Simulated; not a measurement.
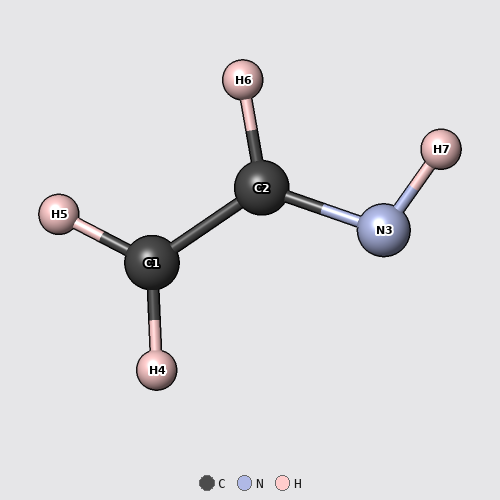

The system is C₂H₄N, SMILES [CH2-]C=N, charge −1; the picture shows the reference structure. First axis: dihedral H4–C1–C2–N3. Second axis: dihedral C1–C2–N3–H7. Nothing is relaxed (all other coordinates rigid). The scan uses a 10 × 10 grid; 52 points were computed and 48 follow by symmetry. Energies: kJ/mol, counted from the lowest grid point. Energies and slopes of some neighbouring points disagree (a jump in structure or state, or too coarse a mesh). The restricted reference is unstable at some or all points, so the energies there are unreliable. Level of theory: RHF-MP2, frozen core/def2-TZVPD.

Its coordinates:

```json
{"atom": "C", "x (Å)": "-0.9189", "y (Å)": "0.3123", "z (Å)": "-0.4597"}
{"atom": "C", "x (Å)": "0.2817", "y (Å)": "0.0388", "z (Å)": "0.1699"}
{"atom": "N", "x (Å)": "0.9108", "y (Å)": "-1.1415", "z (Å)": "0.2766"}
{"atom": "H", "x (Å)": "-1.4878", "y (Å)": "-0.4706", "z (Å)": "-0.9544"}
{"atom": "H", "x (Å)": "-1.3095", "y (Å)": "1.3241", "z (Å)": "-0.4659"}
{"atom": "H", "x (Å)": "0.7512", "y (Å)": "0.9292", "z (Å)": "0.6308"}
{"atom": "H", "x (Å)": "1.7725", "y (Å)": "-0.9923", "z (Å)": "0.8028"}
```

Range: dihedral H4–C1–C2–N3 from −180 to 144°; dihedral C1–C2–N3–H7 from −180 to 144°.

Q: Predict the map.

A: The lowest grid point is at dihedral H4–C1–C2–N3 = 0°, dihedral C1–C2–N3–H7 = 0°. Some other grid points that lie below all their computed neighbours, which need not make them true minima: dihedral H4–C1–C2–N3 = −180°, dihedral C1–C2–N3–H7 = 0° (0.03 kJ/mol higher); dihedral H4–C1–C2–N3 = 0°, dihedral C1–C2–N3–H7 = −180° (2.2 kJ/mol higher); dihedral H4–C1–C2–N3 = −180°, dihedral C1–C2–N3–H7 = −180° (2.3 kJ/mol higher). The highest grid point, dihedral H4–C1–C2–N3 = −108°, dihedral C1–C2–N3–H7 = 108°, lies 295 kJ/mol above the lowest.

```tsv
dihedral C1–C2–N3–H7 ↓, dihedral H4–C1–C2–N3 →	−180	−144	−108	−72	−36	0	36	72	108	144
144	24	82	196	170	59	24	81	195	170	59
108	68	137	295	257	114	68	137	295	256	114
72	70	124	270	272	127	70	124	270	272	127
36	24	62	166	176	73	24	62	167	177	73
0	0	37	125	125	37	0	37	125	125	37
−36	24	73	177	167	62	24	73	176	166	62
−72	70	127	272	270	124	70	127	272	270	124
−108	68	114	256	295	137	68	114	257	295	137
−144	24	59	170	195	81	24	59	170	196	82
−180	2	44	141	140	43	2	43	140	141	44
```

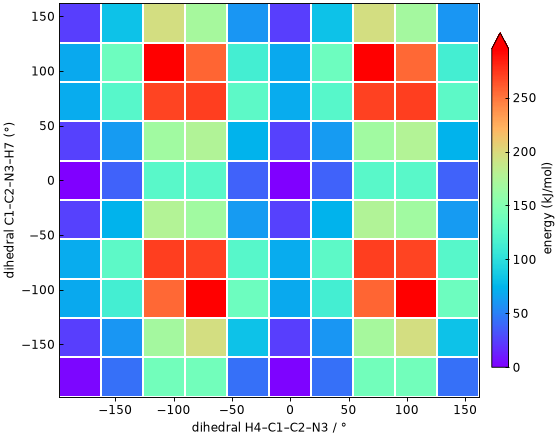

Drawn: one coloured cell a grid point, one colour for all values above the top of the scale.

Each point was launched as `dft run input.yaml --threads 1 --pin off --max-ram 2560MiB --backend cpu --events-out ev --progress --plain --runs-dir out`. The whole map (52 points run) took 6.3 min on 1 thread of Arm Neoverse V1 (shared host).
